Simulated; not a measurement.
# HoAl3Br: one candidate of a structure search

Where does this trial cell of HoAl3Br go when cell and atoms are let free?

Computed with an electronic-structure code (DFT PBE, scalar-relativistic, plane waves, PAW; 4f electrons in the core of a trivalent norm-conserving potential, unless a step's input says otherwise).

### 1 The structure to begin with

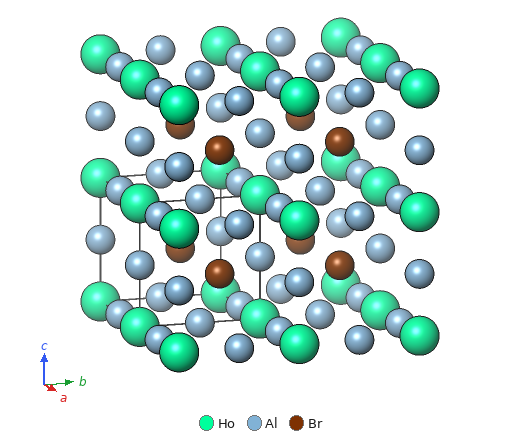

Start, viewed slightly off an axis; holmium green, aluminium light blue, bromine brown. 2×2×2 cells are drawn. Atoms on the faces are drawn again on the opposite ones.

As a file:

```
Ho Al Br
1.0
     4.54056    0.00000    0.00000
     0.00000    4.54056    0.00000
     0.00000    0.00000    4.54056
Ho Al Br
1 3 1
Direct
  0.00000 0.00000 0.00000
  0.50000 0.00000 0.00000
  0.00000 0.50000 0.00000
  0.00000 0.00000 0.50000
  0.50000 0.50000 0.50000
```

A structure generator made this guess: species swapped into a database cell of EuNbO3 (Pm-3m, No. 221), with Br on the Eu sites, Ho on the Nb sites and Al on the O sites. Its size is a rough estimate.

### 2 The guess as it stands, on a coarse mesh

input.yaml reads:

```yaml
crystal:
  lattice:
    - [4.54056261, 0.0, 0.0]
    - [0.0, 4.54056261, 0.0]
    - [0.0, 0.0, 4.54056261]
  atoms:
    - { symbol: Ho, position: [0.0, 0.0, 0.0] }
    - { symbol: Al, position: [0.5, 0.0, 0.0] }
    - { symbol: Al, position: [0.0, 0.5, 0.0] }
    - { symbol: Al, position: [0.0, 0.0, 0.5] }
    - { symbol: Br, position: [0.5, 0.5, 0.5] }
basis:
  ecutwfc: 690
kpoints:
  mp_grid: { grid: [4, 4, 4] }
hamiltonian:
  xc: pbe
  pseudopotentials:
    kind: paw
    paw: { Ho: "pseudopotentials/pbe/nc/lanthanide_3plus/Ho.nc.paw" }
scf:
  occupations: { method: gaussian, width: 0.1 }
  lower_state_search: "off"
output:
  forces: true
  stress: true
  eigenvalues: true
```

Started as:

```bash
$ dft run input.yaml --threads 1 --pin off --max-ram 2560MiB --backend cpu --events-out ev --progress --plain --runs-dir out
```

Log, cut to the lines that bear on the results:

```text
Warning: RAYON_NUM_THREADS=1 ignored (pool sized by the plan → 1); use --threads N
Ho: read from a norm-conserving record beside PAW files; such a site has no one-centre terms, and under a hybrid no exact exchange with its core (scaled_semilocal), whatever hamiltonian.pseudopotentials.frozen_core_exchange says
[...]
Pseudopotentials: kind: paw
Pseudopotential: Ho, nc, valence charge 11, recommended cutoff 680.284656 eV (normal), <dir>
Pseudopotential: Al, paw, valence charge 3, recommended cutoff 420 eV (normal), Al.paw
Pseudopotential: Br, paw, valence charge 7, recommended cutoff 420 eV (normal), Br.paw
Functional definition: PBE
[...]
Crystal: 5 atoms, lattice volume = 93.611 Å³
[...]
Fermi energy:    8.968761 eV
[...]
--- Forces (eV/Å), atoms counted from 1 ---
  atom   1  Ho     0.00000000    -0.00000000    -0.00000000
  atom   2  Al     0.00000000    -0.00000000     0.00000000
  atom   3  Al    -0.00000000     0.00000000     0.00000000
  atom   4  Al     0.00000000     0.00000000    -0.00000000
  atom   5  Br     0.00000000     0.00000000     0.00000000
[...]
--- Stress (GPa, compression-positive) ---
       40.374535       0.000000       0.000000
        0.000000      40.374535       0.000000
        0.000000       0.000000      40.374535
  P = ⅓ Tr σ = 40.3745 GPa (403.745 kbar)
--- Band table (eV; the first three rows and the last of 10) ---
  k-point 0: bands = ["-38.3925", "-13.9899", "-13.9899", "-13.9899", "-7.0187", "2.2347", "4.5686", "4.5686", "4.5686", "5.1282", "5.1282", "9.5604", "9.5604", "9.5604", "11.2948", "11.2948", "11.2948", "12.8995", "12.8995"]
[...]
```

Run time: 6.7 s. Hardware: 1 thread of Intel Xeon at 2.50GHz (Skylake/Cascade Lake), shared host; peak memory 0.38 GiB.

The probe gives pressure 40.4 GPa, largest force 0.00 eV/Å, gap on this mesh none (metal). A cheap, loose relaxation comes first.

### 3 Coarse relaxation

Changes to input.yaml since step 2:

```diff
@@ -27 +27,6 @@
   eigenvalues: true
+relax:
+  adjacent_minimum: "off"
+  f_tol: 0.04
+  max_steps: 70
+  cell: { stress_tol: 0.4 }
```

Started as:

```bash
$ dft run input.yaml --threads 1 --pin off --max-ram 2560MiB --backend cpu --events-out ev --progress --plain --runs-dir out
```

Log:

```text
Warning: RAYON_NUM_THREADS=1 ignored (pool sized by the plan → 1); use --threads N
Ho: read from a norm-conserving record beside PAW files; such a site has no one-centre terms, and under a hybrid no exact exchange with its core (scaled_semilocal), whatever hamiltonian.pseudopotentials.frozen_core_exchange says
Engine: dft, x86_64-unknown-linux-gnu
[... 5 set-up lines as earlier in the session ...]
  parameter kappa = 0.804
  parameter beta = 0.06672455060314922
  exchange = pbe_x(kappa = kappa, mu = beta*pi^2/3)
  correlation = pbe_c(beta = beta)
Crystal: 5 atoms, lattice volume = 93.611 Å³
Basis set: ecut = 690 eV, 3887 PW (Γ), exchange–correlation on 80×80×80 points (8 copies of the dense FFT grid, shifted against one another)
Bands: 19, of which v1, the nominal top of the filled ones, is band 14 counted from 1 (13 counted from 0)
Symmetry: 48 space group operations
Space group: Pm-3m (ITA 221), of the structure as read, at distance tolerance 4.5e-5 Å
k-points: 10 of 64
Non-local potential: Ho, projectors of the file, l = 0: 2, l = 1: 2, l = 2: 2, l = 3: 1
Non-local potential: Al, projectors of the file, l = 0: 2, l = 1: 2, l = 2: 1
Non-local potential: Br, projectors of the file, l = 0: 2, l = 1: 2, l = 2: 2
PAW form: soft (Blöchl's): semilocal exchange-correlation on the pseudo side does not see the compensation charge
PAW one-centre angular grid: Al, 110 points (default); XC on 64 Gauss nodes
PAW one-centre angular grid: Br, 110 points (default); XC on 64 Gauss nodes
Initial density: superposition of atomic densities (chi_scale 0.1, normalization cell, long waves kept (reshape's long-wave potential 0.00 eV rms))
Initial wavefunctions: pseudopotential atomic-orbital guess
Functional: x = pbe(κ = 0.804, μ = 0.2195149727645171), c = pbe(β = 0.06672455060314922)
SCF iter   1: F=—  HF=-5604.530144 eV  |F-HF|=—  |Δ(HF+E_count)|=         —  Δρ=1.84e-1  dr2=1.23e2  ethr=3.10e-3  ⟨swp⟩=7.5  Hψ=1204  notcnv=0
preconditioner: auto → Resta (q_TF=auto, 2.218 Å⁻¹)  ε∞=7.2  [insulator: Δε(μ)=0.161 eV  Ē_g=6.709 eV  σ=0.100 eV  W_gap=0.70  n_scr=18 (ndim 8)  ℏωp=16.7 eV  f_vac=0.000  D(μ)=2.57/eV (n_scr^D=18)  ε∞_Penn≈7.2]
SCF iter   2: F=—  HF=-5586.201219 eV  |F-HF|=—  |Δ(HF+E_count)|=    1.83e1  Δρ=4.56e-2  dr2=3.18e0  ethr=3.10e-3  ⟨swp⟩=4.1  Hψ=610  notcnv=0  defer=11
preconditioner: auto → Kerker (q_TF=auto, 2.218 Å⁻¹)  [metal: Δε(μ)=0.083 eV  Ē_g=5.607 eV  σ=0.100 eV  W_gap=0.44  n_scr=18 (ndim 8)  ℏωp=15.8 eV  f_vac=0.000  D(μ)=8.25/eV (n_scr^D=92)]
SCF iter   3: F=—  HF=-5585.499461 eV  |F-HF|=—  |Δ(HF+E_count)|=   7.02e-1  Δρ=1.92e-2  dr2=3.98e-1  ethr=3.10e-3  ⟨swp⟩=3.9  Hψ=448  notcnv=0  defer=5
SCF iter   4: F=—  HF=-5585.374969 eV  |F-HF|=—  |Δ(HF+E_count)|=   1.24e-1  Δρ=5.44e-3  dr2=9.23e-2  ethr=1.48e-3  ⟨swp⟩=2.3  Hψ=409  notcnv=0  defer=5
SCF iter   5: F=—  HF=-5585.361123 eV  |F-HF|=—  |Δ(HF+E_count)|=   1.38e-2  Δρ=2.48e-3  dr2=6.30e-3  ethr=3.42e-4  ⟨swp⟩=1.7  Hψ=214  notcnv=0  defer=5
SCF iter   6: F=—  HF=-5585.361115 eV  |F-HF|=—  |Δ(HF+E_count)|=   7.98e-6  Δρ=6.41e-4  dr2=2.43e-4  ethr=2.33e-5  ⟨swp⟩=2.6  Hψ=327  notcnv=0  defer=5
SCF iter   7: F=—  HF=-5585.361092 eV  |F-HF|=—  |Δ(HF+E_count)|=   2.28e-5  Δρ=1.78e-4  dr2=1.27e-5  ethr=9.00e-7  ⟨swp⟩=2.3  Hψ=275  notcnv=0  defer=5
SCF iter   8: F=—  HF=-5585.361112 eV  |F-HF|=—  |Δ(HF+E_count)|=   1.94e-5  Δρ=2.81e-5  dr2=9.52e-7  ethr=4.69e-8  ⟨swp⟩=2.6  Hψ=296  notcnv=0  defer=5
SCF iter   9: F=—  HF=-5585.361112 eV  |F-HF|=—  |Δ(HF+E_count)|=  2.38e-10  Δρ=9.13e-6  dr2=1.56e-7  ethr=3.70e-10  ⟨swp⟩=10.3  Hψ=1243  notcnv=0
SCF iter  10: F=-5585.361112 eV  HF=-5585.361112 eV  |F-HF|=6.68e-10  |Δ(HF+E_count)|=   2.53e-8  Δρ=1.16e-6  dr2=1.91e-9  ethr=3.70e-10  ⟨swp⟩=4.5  Hψ=614  notcnv=0
SCF 1 converged in 10 iterations: F = -5585.361112 eV  dr2 = 1.91e-9
relax step   1: F+E_penalty+E_count = -5585.36111158 eV  Δ(F+E_penalty+E_count) = +0.000e0 eV  max|allowed force component| = 2.863e-30 eV/Å  Δτ_max = 0.0000 Å  P = +40.375 GPa  Ω = 93.611 Å³  (10 SCF iters, dr2 threshold 1.00e-7 eV, accepted)
Crystal: 5 atoms, lattice volume = 107.980 Å³
Basis set: ecut = 690 eV, 4457 PW (Γ), exchange–correlation on 80×80×80 points (8 copies of the dense FFT grid, shifted against one another)
Initial density: handed on by an earlier stage of this run
Initial wavefunctions: those handed on with the density
SCF iter   1: F=—  HF=-5588.913884 eV  |F-HF|=—  |Δ(HF+E_count)|=         —  Δρ=3.08e-2  dr2=3.96e0  ethr=3.10e-3  ⟨swp⟩=7.4  Hψ=1071  notcnv=0
preconditioner: auto → Kerker (q_TF=auto, 2.166 Å⁻¹)  [metal: Δε(μ)=0.090 eV  Ē_g=5.182 eV  σ=0.100 eV  W_gap=0.45  n_scr=18 (ndim 8)  ℏωp=14.7 eV  f_vac=0.000  D(μ)=7.52/eV (n_scr^D=80)]
SCF iter   2: F=—  HF=-5588.249595 eV  |F-HF|=—  |Δ(HF+E_count)|=   6.64e-1  Δρ=1.01e-2  dr2=4.32e-1  ethr=3.10e-3  ⟨swp⟩=3.3  Hψ=399  notcnv=0  defer=5
SCF iter   3: F=—  HF=-5588.163209 eV  |F-HF|=—  |Δ(HF+E_count)|=   8.64e-2  Δρ=4.52e-3  dr2=3.54e-2  ethr=1.60e-3  ⟨swp⟩=1.6  Hψ=236  notcnv=0  defer=5
SCF iter   4: F=—  HF=-5588.159321 eV  |F-HF|=—  |Δ(HF+E_count)|=   3.89e-3  Δρ=1.27e-3  dr2=1.85e-3  ethr=1.31e-4  ⟨swp⟩=2.0  Hψ=353  notcnv=0  defer=5
SCF iter   5: F=—  HF=-5588.159751 eV  |F-HF|=—  |Δ(HF+E_count)|=   4.29e-4  Δρ=3.07e-4  dr2=1.71e-4  ethr=6.85e-6  ⟨swp⟩=2.3  Hψ=289  notcnv=0  defer=5
SCF iter   6: F=—  HF=-5588.159710 eV  |F-HF|=—  |Δ(HF+E_count)|=   4.02e-5  Δρ=8.27e-5  dr2=8.39e-6  ethr=6.32e-7  ⟨swp⟩=2.5  Hψ=296  notcnv=0  defer=5
SCF iter   7: F=-5588.159717 eV  HF=-5588.159716 eV  |F-HF|=2.14e-7  |Δ(HF+E_count)|=   6.02e-6  Δρ=1.93e-5  dr2=4.59e-7  ethr=1.85e-9  ⟨swp⟩=8.4  Hψ=1255  notcnv=0
SCF 2 converged in 7 iterations: F = -5588.159717 eV  dr2 = 4.59e-7
relax step   2: F+E_penalty+E_count = -5588.15971656 eV  Δ(F+E_penalty+E_count) = -2.799e0 eV  max|allowed force component| = 2.906e-30 eV/Å  Δτ_max = 0.0000 Å  P = +23.786 GPa  Ω = 107.980 Å³  energy of the carried Pulay correction = -3.388e-4 eV  (7 SCF iters, dr2 threshold 5.00e-7 eV, accepted)
Crystal: 5 atoms, lattice volume = 123.749 Å³
Basis set: ecut = 690 eV, 5041 PW (Γ), exchange–correlation on 80×80×80 points (8 copies of the dense FFT grid, shifted against one another)
SCF iter   1: F=—  HF=-5590.685683 eV  |F-HF|=—  |Δ(HF+E_count)|=         —  Δρ=2.49e-2  dr2=3.18e0  ethr=3.10e-3  ⟨swp⟩=7.4  Hψ=1099  notcnv=0
preconditioner: auto → Kerker (q_TF=auto, 2.117 Å⁻¹)  [metal: Δε(μ)=0.095 eV  Ē_g=4.815 eV  σ=0.100 eV  W_gap=0.47  n_scr=18 (ndim 8)  ℏωp=13.8 eV  f_vac=0.000  D(μ)=8.47/eV (n_scr^D=80)]
SCF iter   2: F=—  HF=-5590.088197 eV  |F-HF|=—  |Δ(HF+E_count)|=   5.97e-1  Δρ=1.01e-2  dr2=6.22e-1  ethr=3.10e-3  ⟨swp⟩=3.4  Hψ=385  notcnv=0  defer=3
SCF iter   3: F=—  HF=-5589.990952 eV  |F-HF|=—  |Δ(HF+E_count)|=   9.72e-2  Δρ=6.54e-3  dr2=6.46e-2  ethr=2.30e-3  ⟨swp⟩=2.5  Hψ=266  notcnv=0  defer=4
SCF iter   4: F=—  HF=-5589.997662 eV  |F-HF|=—  |Δ(HF+E_count)|=   6.71e-3  Δρ=3.62e-3  dr2=7.03e-2  ethr=2.39e-4  ⟨swp⟩=2.1  Hψ=373  notcnv=0  defer=5
SCF iter   5: F=—  HF=-5589.988601 eV  |F-HF|=—  |Δ(HF+E_count)|=   9.06e-3  Δρ=1.35e-3  dr2=1.11e-2  ethr=2.39e-4  ⟨swp⟩=1.0  Hψ=193  notcnv=0  defer=5
SCF iter   6: F=—  HF=-5589.986985 eV  |F-HF|=—  |Δ(HF+E_count)|=   1.62e-3  Δρ=4.91e-4  dr2=1.29e-3  ethr=4.11e-5  ⟨swp⟩=1.3  Hψ=200  notcnv=0  defer=5
SCF iter   7: F=—  HF=-5589.986834 eV  |F-HF|=—  |Δ(HF+E_count)|=   1.50e-4  Δρ=1.32e-4  dr2=8.34e-5  ethr=4.77e-6  ⟨swp⟩=2.1  Hψ=269  notcnv=0  defer=5
SCF iter   8: F=—  HF=-5589.986800 eV  |F-HF|=—  |Δ(HF+E_count)|=   3.46e-5  Δρ=3.23e-5  dr2=4.59e-6  ethr=3.09e-7  ⟨swp⟩=1.6  Hψ=210  notcnv=0  defer=5
SCF iter   9: F=-5589.986799 eV  HF=-5589.986799 eV  |F-HF|=5.92e-8  |Δ(HF+E_count)|=   6.33e-7  Δρ=4.12e-6  dr2=6.92e-8  ethr=1.85e-9  ⟨swp⟩=7.8  Hψ=1088  notcnv=0
SCF 3 converged in 9 iterations: F = -5589.986799 eV  dr2 = 6.92e-8
relax step   3: F+E_penalty+E_count = -5589.98679903 eV  Δ(F+E_penalty+E_count) = -1.827e0 eV  max|allowed force component| = 3.903e-30 eV/Å  Δτ_max = 0.0000 Å  P = +14.265 GPa  Ω = 123.749 Å³  energy of the carried Pulay correction = -6.595e-4 eV  (9 SCF iters, dr2 threshold 5.00e-7 eV, accepted)
[... 12 lines left out ...]
relax step   4: F+E_penalty+E_count = -5591.14095946 eV  Δ(F+E_penalty+E_count) = -1.154e0 eV  max|allowed force component| = 1.829e-30 eV/Å  Δτ_max = 0.0000 Å  P = +7.558 GPa  Ω = 140.983 Å³  energy of the carried Pulay correction = -9.618e-4 eV  (8 SCF iters, dr2 threshold 5.00e-7 eV, accepted)
[... 13 lines left out ...]
relax step   5: F+E_penalty+E_count = -5591.74498535 eV  Δ(F+E_penalty+E_count) = -6.040e-1 eV  max|allowed force component| = 1.855e-29 eV/Å  Δτ_max = 0.0000 Å  P = +3.274 GPa  Ω = 159.747 Å³  energy of the carried Pulay correction = -1.246e-3 eV  (9 SCF iters, dr2 threshold 5.00e-7 eV, accepted)
[... 13 lines left out ...]
relax step   6: F+E_penalty+E_count = -5591.97694334 eV  Δ(F+E_penalty+E_count) = -2.320e-1 eV  max|allowed force component| = 4.151e-30 eV/Å  Δτ_max = 0.0000 Å  P = +0.472 GPa  Ω = 180.650 Å³  energy of the carried Pulay correction = -1.518e-3 eV  (9 SCF iters, dr2 threshold 5.00e-7 eV, accepted)
[... 11 lines left out ...]
relax step   7: F+E_penalty+E_count = -5591.98319008 eV  Δ(F+E_penalty+E_count) = -6.247e-3 eV  max|allowed force component| = 2.189e-30 eV/Å  Δτ_max = 0.0000 Å  P = -0.050 GPa  Ω = 185.499 Å³  energy of the carried Pulay correction = -1.576e-3 eV  (6 SCF iters, dr2 threshold 5.00e-7 eV, accepted)
[... 11 lines left out ...]
relax step   8: F+E_penalty+E_count = -5592.18771557 eV  Δ(F+E_penalty+E_count) = -2.045e-1 eV  max|allowed force component| = 4.764e-30 eV/Å  Δτ_max = 0.0000 Å  P = +0.918 GPa  Ω = 185.499 Å³  stress off target by 9.18e-1 GPa  SCF on the basis re-selected at this cell (its energy is not comparable with the rows above)  (6 SCF iters)
[... 13 lines left out ...]
relax step   9: F+E_penalty+E_count = -5592.21736619 eV  Δ(F+E_penalty+E_count) = -2.965e-2 eV  max|allowed force component| = 2.295e-30 eV/Å  Δτ_max = 0.0000 Å  P = +0.173 GPa  Ω = 194.384 Å³  energy of the carried Pulay correction = -1.326e-4 eV  (7 SCF iters, dr2 threshold 5.00e-7 eV, accepted)
iter 1 solved again at ethr=9.35e-8 eV; its pass at ethr=3.10e-3 eV (dr2=2.52e-5 eV) is discarded
SCF iter   1: F=—  HF=-5592.217651 eV  |F-HF|=—  |Δ(HF+E_count)|=         —  Δρ=1.88e-5  dr2=1.22e-7  ethr=9.35e-8  ⟨swp⟩=4.2  Hψ=1774  notcnv=0
preconditioner: auto → Kerker (q_TF=auto, 1.963 Å⁻¹)  [metal: Δε(μ)=0.063 eV  Ē_g=3.646 eV  σ=0.100 eV  W_gap=0.33  n_scr=26 (ndim 8)  ℏωp=11.0 eV  f_vac=0.000  D(μ)=17.46/eV (n_scr^D=202)]
SCF iter   2: F=—  HF=-5592.217513 eV  |F-HF|=—  |Δ(HF+E_count)|=   1.37e-4  Δρ=9.93e-6  dr2=4.65e-8  ethr=4.53e-10  ⟨swp⟩=2.8  Hψ=379  notcnv=0
SCF iter   3: F=—  HF=-5592.217514 eV  |F-HF|=—  |Δ(HF+E_count)|=   5.05e-7  Δρ=1.47e-6  dr2=9.85e-9  ethr=1.72e-10  ⟨swp⟩=2.2  Hψ=295  notcnv=0
SCF iter   4: F=-5592.217514 eV  HF=-5592.217514 eV  |F-HF|=4.52e-9  |Δ(HF+E_count)|=   1.45e-8  Δρ=9.15e-7  dr2=1.83e-9  ethr=1.19e-11  ⟨swp⟩=6.6  Hψ=983  notcnv=0
SCF 10 converged in 4 iterations: F = -5592.217514 eV  dr2 = 1.83e-9
relax step  10: F+E_penalty+E_count = -5592.21751395 eV  Δ(F+E_penalty+E_count) = -1.478e-4 eV  max|allowed force component| = 1.921e-30 eV/Å  Δτ_max = 0.0000 Å  P = +0.173 GPa  Ω = 194.384 Å³  stress off target by 1.73e-1 GPa  SCF on the basis re-selected at this cell (its energy is not comparable with the rows above)  (4 SCF iters)
basis re-selected at this cell: Δ(F+E_penalty+E_count) = -1.478e-4 eV, ΔP = +0.001 GPa vs the last step (what re-selecting the basis moved, of the pressure what is left beyond the Pulay correction that the steps carried, after the strain that the cell walked since its last selection, with what the two solves' SCF thresholds leave and, on support functions, any second-order correction that the steps lacked; it is no measure of the basis error at this ecutwfc). This SCF's stress stands 1.73e-1 GPa from its target on what of the cell is left free (relax.cell.stress_tol is 4.00e-1 GPa) and its largest allowed force component is 1.92e-30 eV/Å (relax.f_tol is 4.00e-2 eV/Å): within both
SCF converged after 4 iterations
Free energy (F): -5592.217514 eV
Harris-Foulkes:  -5592.217514 eV  (|F-HF|=4.52e-9)
Internal energy: -5592.130197 eV  (E = F + TS)
E sigma→0 (E₀):  -5592.173855 eV
Entropy (-TS):   -0.087317 eV (-17.463 meV/atom)
Fermi energy:    2.566840 eV
--- Per-component energies (eV) ---
  E_band       = -240.678329
  E_kinetic    = 482.234553
  E_local      = -1297.398313  (includes V_loc(G=0)·N_el)
  E_nonlocal   = 119.461239
  E_hartree    = 428.689692
  E_xc         = -674.624612
  E_vxc        = -379.827784  (∫ρ·V_xc dr)
  E_paw        = -3648.351659  (= ΣΔE_a)
  E_vpaw       = -22.527860  (= ΣTr[D̂ρ^β])
  E_aug_tail   = -0.000001  (compensation charges beyond the density's cutoff)
  E_ewald      = -1002.141096
  E_smearing   = -0.087317  (= −TS)
  E_closure    = 0.000000  (closes the sum)
  Σ components = -5592.217514   (vs F -5592.217514, Δ=0.00e0)
--- Forces (eV/Å), atoms counted from 1 ---
  atom   1  Ho     0.00000000    -0.00000000    -0.00000000
  atom   2  Al     0.00000000     0.00000000    -0.00000000
  atom   3  Al     0.00000000    -0.00000000     0.00000000
  atom   4  Al     0.00000000     0.00000000     0.00000000
  atom   5  Br    -0.00000000     0.00000000     0.00000000
  max |Σ_I F_I| component: 2.23e-30 eV/Å
--- Stress (GPa, compression-positive) ---
        0.173279      -0.000000       0.000000
       -0.000000       0.173279      -0.000000
        0.000000      -0.000000       0.173279
  P = ⅓ Tr σ = 0.1733 GPa (1.733 kbar)
--- Band table (eV; the first three rows and the last of 10) ---
  k-point 0: bands = ["-46.2565", "-21.1804", "-21.1804", "-21.1804", "-11.3707", "-3.3109", "-1.2328", "-1.2328", "0.2768", "0.2768", "0.2768", "2.6942", "2.6942", "2.6942", "3.9893", "3.9893", "3.9893", "4.9545", "4.9545"]
  k-point 1: bands = ["-46.2565", "-21.1824", "-21.1804", "-21.1804", "-11.3682", "-3.1553", "-1.3929", "-1.1986", "0.3286", "0.3286", "0.5680", "2.0585", "2.6658", "2.6658", "3.3738", "3.3738", "4.0268", "4.4011", "4.8932"]
  k-point 2: bands = ["-46.2565", "-21.1843", "-21.1804", "-21.1804", "-11.3656", "-2.9812", "-1.5080", "-1.1631", "0.3852", "0.3852", "0.7155", "1.7272", "2.6445", "2.6445", "3.0067", "3.0067", "4.0287", "4.0589", "4.0660"]
  k-point 9: bands = ["-46.2564", "-21.1842", "-21.1842", "-21.1842", "-11.3577", "-1.2670", "-1.2670", "-1.2670", "-0.1368", "-0.0871", "-0.0871", "-0.0871", "2.3355", "2.3355", "2.5105", "2.5105", "2.5105", "6.7263", "6.7263"]
--- Relaxed structure (8 steps of the walk, 8 accepted, 2 SCFs on fresh bases) ---
  F+E_penalty+E_count = -5592.21751395 eV   max|allowed force component| = 1.921e-30 eV/Å   (the final SCF, on the basis selected at the relaxed cell)
  cell:  # Å, volume = 194.3835 Å³
    - [5.792772539126154, -1.1540533338632883e-33, 2.4395112628904986e-33]
    - [1.927434577156289e-33, 5.792772539126154, -1.0271626370065257e-33]
    - [-1.2839532962581527e-34, -7.703719777548943e-34, 5.792772539126154]
  atoms:
    - { symbol: Ho, position: [-3.6893177346555336e-36, -1.1653383862559845e-36, 1.3255033777404808e-37] }
    - { symbol: Al, position: [0.5, -2.242309880600702e-36, -8.836689184401792e-38] }
    - { symbol: Al, position: [2.27544746504594e-36, 0.5, -8.836689184450971e-38] }
    - { symbol: Al, position: [4.042785301981634e-36, -9.168065029170733e-37, 0.5] }
    - { symbol: Br, position: [0.5, 0.5, 0.5] }
```

Run time: 74 s. Hardware: 1 thread of Intel Xeon at 2.50GHz (Skylake/Cascade Lake), shared host; peak memory 0.5 GiB.

The steps of the relaxation:

| step | energy from step 1 (eV/cell) | largest force component (eV/Å) | pressure (GPa) | volume (Å³) |
| --- | --- | --- | --- | --- |
| 1 | 0.0000 | 0.0000 | 40.37 | 93.61 |
| 2 | -2.7986 | 0.0000 | 23.79 | 107.98 |
| 3 | -4.6257 | 0.0000 | 14.26 | 123.75 |
| 4 | -5.7798 | 0.0000 | 7.56 | 140.98 |
| 5 | -6.3839 | 0.0000 | 3.27 | 159.75 |
| 6 | -6.6158 | 0.0000 | 0.47 | 180.65 |
| 7 | -6.6221 | 0.0000 | -0.05 | 185.50 |
| 8 | -6.8266 | 0.0000 | 0.92 | 185.50 |
| 9 | -6.8563 | 0.0000 | 0.17 | 194.38 |
| 10 | -6.8564 | 0.0000 | 0.17 | 194.38 |

Step 1 is the start. Steps 8, 10 each repeat the geometry before them on a plane-wave basis chosen anew, so the energy can jump there without any move.

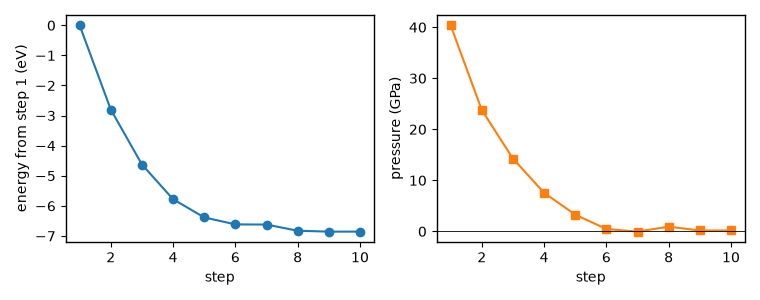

Energy and pressure along the relaxation.

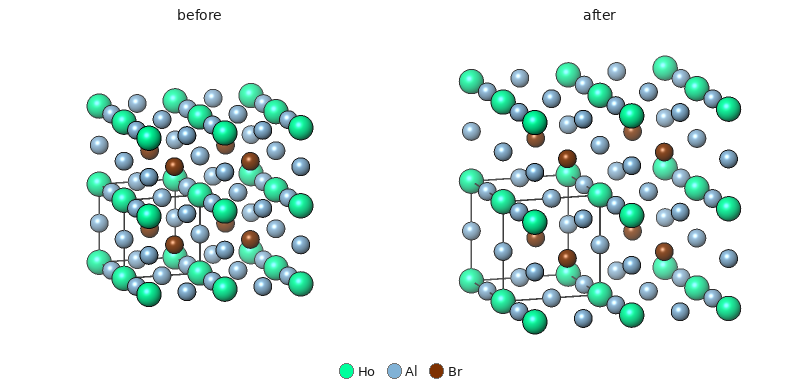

Before and after, at one scale.

|  | before | after | change |
| --- | --- | --- | --- |
| a (Å) | 4.541 | 5.793 | +27.6 % |
| b (Å) | 4.541 | 5.793 | +27.6 % |
| c (Å) | 4.541 | 5.793 | +27.6 % |
| volume (Å³/atom) | 18.72 | 38.88 | +107.6 % |
| shortest distance (Å) | 2.270 | 2.896 | +27.6 % |
| space group (0.01 Å) | Pm-3m | Pm-3m | same |

The run keeps the 48 symmetry operations of the start, so it could not have lowered the symmetry.

(Part 1 of 2 ends here.)
